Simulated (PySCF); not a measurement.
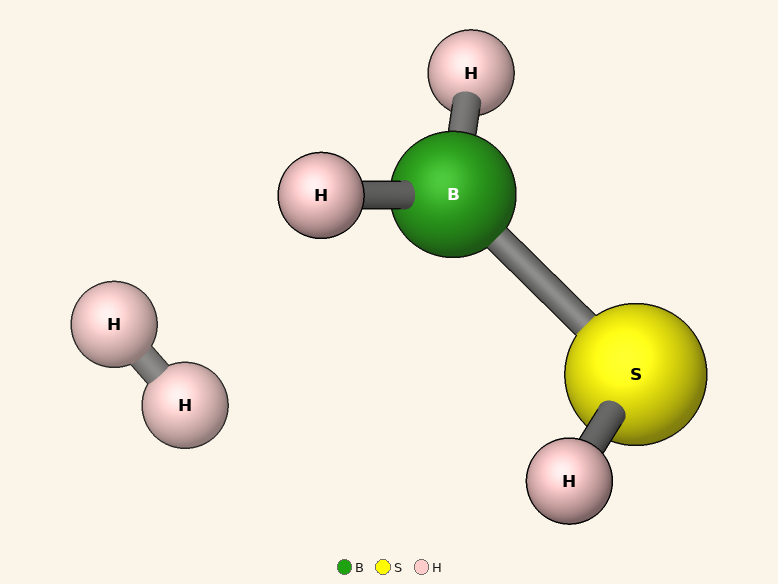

Figure made from data computed with PySCF.

Question: Which formula does it have?

Answer: BH₅S, 7 atoms: 1 boron, 5 hydrogen and 1 sulfur. Judged by distances it falls into 2 fragments: BH3S, H2.

Question: How many atoms are distinct by symmetry?

Answer: 7: 1 B, 1 S, 1 H, 1 H, 1 H, 1 H, 1 H.

Question: Which point group does it belong to?

Answer: C1.

Question: How many bonds of each kind are drawn?

Answer: 2 B–H, 1 B–S, 1 H–H, 1 S–H. Sticks follow a distance rule.

Time and hardware: the PBE0-D4/def2-TZVP run behind this (7 atoms in its input) needed 41 s on 4 threads of Intel Xeon 6975P-C. The host was shared, so the time is rough.
